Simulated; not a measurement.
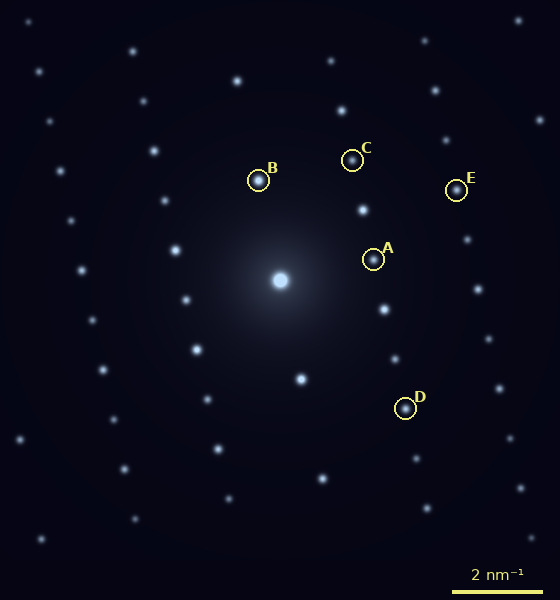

Computed electron diffraction pattern, 120 kV, single scattering only, B = 0.8 Å². The zone axis points towards the electron source and the pattern is seen from the source side.

The sample is Cs, space group P6_3/mmc (No. 194), a = 5.40 Å, c = 8.81 Å (hexagonal axes). Structure: the end point of a relaxation at fixed volume with DFT r2SCAN, scalar-relativistic, plane waves, PAW; the starting structure was generated, so it need not be a known form of this composition.

| atom | site | symmetry | x | y | z |
| --- | --- | --- | --- | --- | --- |
| Cs | 2d | -6m2 | 0.3333 | 0.6667 | 0.7500 |

Spot A is indexed 0 -1 0 and spot B 0 0 -2.

Give hkl for C, D, E.

Answer. C = A + B = 0 -1 -2 (d = 3.206 Å). D = A − (3/2)B = 0 -1 3 (d = 2.487 Å). E = 2A + (1/2)B = 0 -2 -1 (d = 2.259 Å).

Which zone axis is this?

Answer. The cross product of A and B is parallel to [100]; every spot obeys hu + kv + lw = 0.

What are the spacings of A and B and the angle between them?

Answer. d(A) = 4.674 Å, d(B) = 4.407 Å, and the angle is 90.0°.

Run time: the r2SCAN fixed-volume relaxation behind this (2 atoms in its input) needed 28 s (wall time) on 2 threads (processor not recorded). The program was a development build.
